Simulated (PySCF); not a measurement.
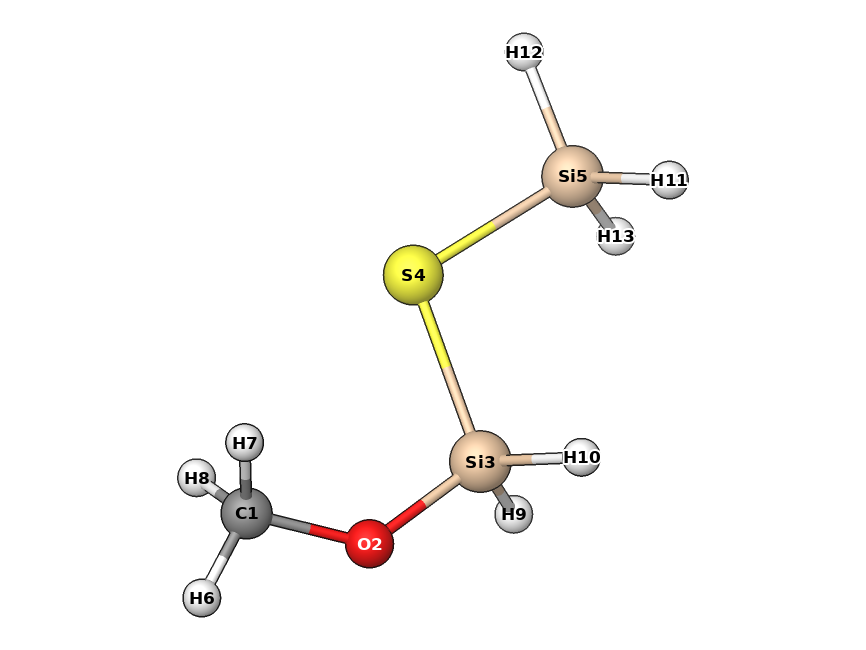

Geometry: a distorted geometry made from a computed GFN2-xTB structure, not a minimum. Method: B3LYP/pcJ-1 indirect spin-spin coupling, non-relativistic, gas phase (PySCF 2.14.0). Isotopes: 13C, 1H, 17O, 33S, 29Si.

Give the spin–spin coupling constants of these pairs, with the number of bonds between them: O2/Si3, Si3/S4, Si3/H9, Si3/H10, Si5/H13, C1/Si3, Si3/H6, Si3/H11, Si3/H12, Si3/H7, Si3/H8, Si5/H10.

```tsv
pair	bonds apart	J (Hz)
O2, Si3	1	−27.4
Si3, S4	1	24.2
Si3, H9	1	−266.5
Si3, H10	1	−264.4
Si5, H13	1	−230.5
C1, Si3	2	2.6
Si3, H6	3	−15.6
Si3, H11	3	−1.8
Si3, H12	3	−12.6
Si3, H7	3	−0.9
Si3, H8	3	−1.4
Si5, H10	3	−1.1
```

Timing: the B3LYP/pcJ-1 indirect spin-spin coupling run behind this (13 atoms in its input) took 47 s (wall time) on one thread of Arm Neoverse V1, with a peak memory of 0.91 GiB. The host was shared with other jobs, which can slow a run.
